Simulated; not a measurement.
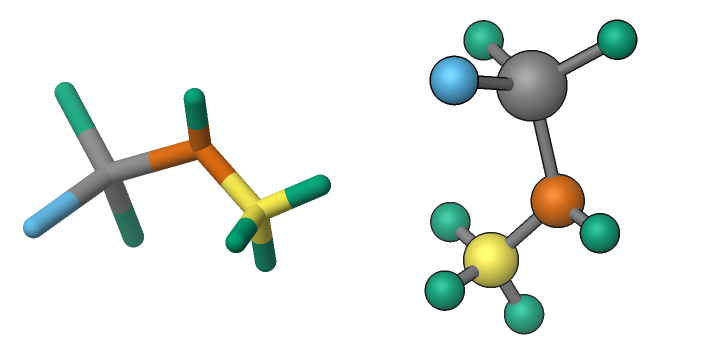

Both panels show the same species. Colours: germanium grey, fluorine blue, nitrogen orange, carbon yellow, hydrogen teal.

Computed geometry: PBE0-D4/def2-TZVP optimisation.

> Give the formula.

CH₆FGeN, 10 atoms: 1 carbon, 6 hydrogen, 1 fluorine, 1 germanium and 1 nitrogen.

> How many sets of symmetry-equivalent atoms are there?

10: 1 Ge, 1 F, 1 N, 1 C, 1 H, 1 H, 1 H, 1 H, 1 H, 1 H.

> Which point group does it belong to?

C1.

More results for the same structure follow; atom numbers are the same in all pictures, views and colours differ.

## Geometry

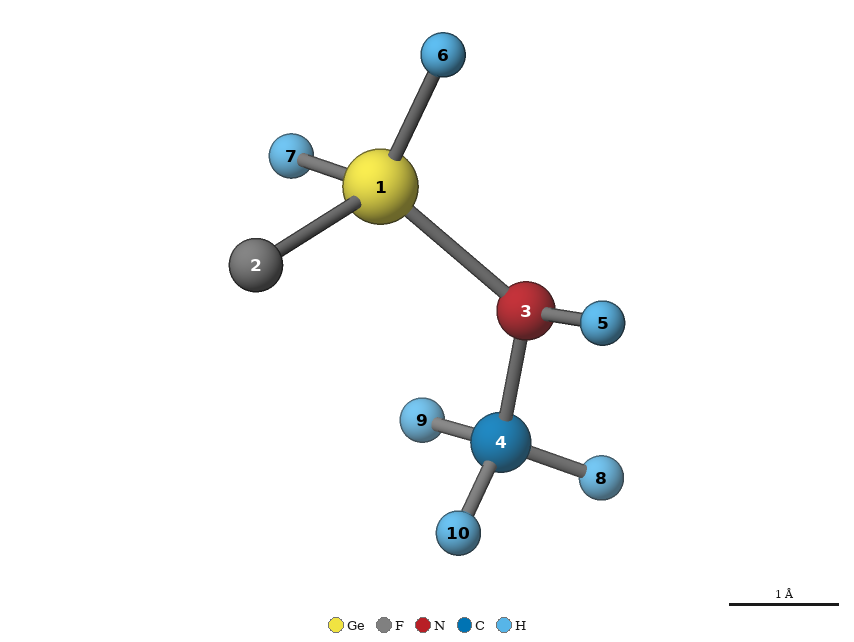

Atoms carry their numbers in the input.

Give the bond lengths.

```json
{"bond": "Ge1–F2", "length (Å)": "1.754"}
{"bond": "Ge1–N3", "length (Å)": "1.806"}
{"bond": "Ge1–H6", "length (Å)": "1.531"}
{"bond": "Ge1–H7", "length (Å)": "1.532"}
{"bond": "N3–C4", "length (Å)": "1.450"}
{"bond": "N3–H5", "length (Å)": "1.009"}
{"bond": "C4–H8", "length (Å)": "1.094"}
{"bond": "C4–H9", "length (Å)": "1.093"}
{"bond": "C4–H10", "length (Å)": "1.097"}
```

## Vibrations

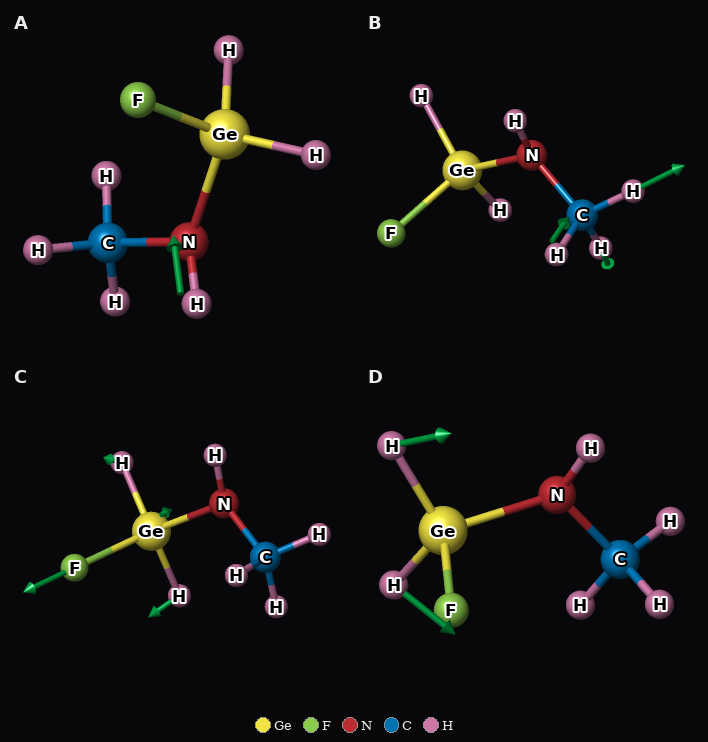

4 normal modes of one molecule or complex, as arrows. Harmonic vibrations computed with RKS PBE0-D4/def2-TZVP at a stationary point of the same level.

> Match the panels to the wavenumbers 670 cm⁻¹, 841 cm⁻¹, 3078 cm⁻¹, 3611 cm⁻¹.

A: 3611 cm⁻¹, N–H stretching
B: 3078 cm⁻¹, out-of-phase stretching of 3 C–H bonds
C: 670 cm⁻¹, Ge–F stretching
D: 841 cm⁻¹, H–Ge–H bending

## Charges

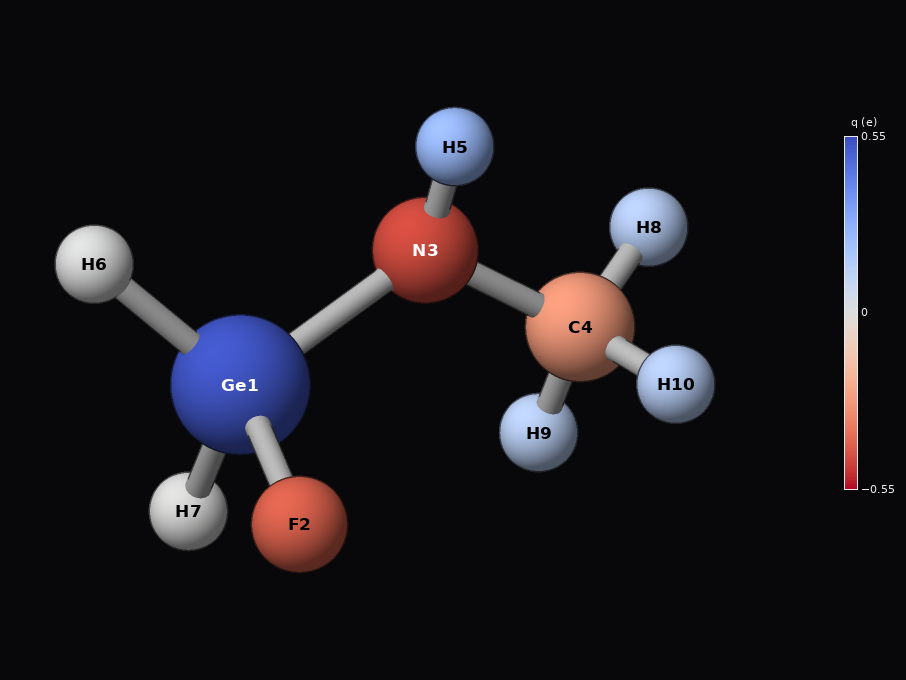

Atoms are coloured by their Mulliken charges. Method: RKS PBE0-D4/def2-TZVP.

Give the Mulliken charges atom by atom.

```
atom  value (e)
 Ge1       0.52
  F2      −0.40
  N3      −0.45
  C4      −0.27
  H5       0.22
  H6       0.00
  H7       0.00
  H8       0.13
  H9       0.12
 H10       0.13
```

## Electronic properties

Properties computed with RKS PBE0-D4/def2-TZVP.

> Give the dispersion correction at this level.

−13.6 kJ/mol.

> Estimate the dipole moment.

2.08 D.

Mulliken values depend strongly on the basis set and can even reverse the polarity of a bond.

Wall-clock times with 10 atoms in the input: PBE0-D4/def2-TZVP, 56 s; PBE0-D4/def2-TZVP vibrational analysis, 2 min. They ran on 4 threads of Arm Neoverse V1. Launch command: `dft run in.yaml --threads 4 --pin off --events-out ev --progress --plain --max-ram 9574MiB`. Each time covers all that its run computed. The hosts were shared with other jobs. The program was a development build.
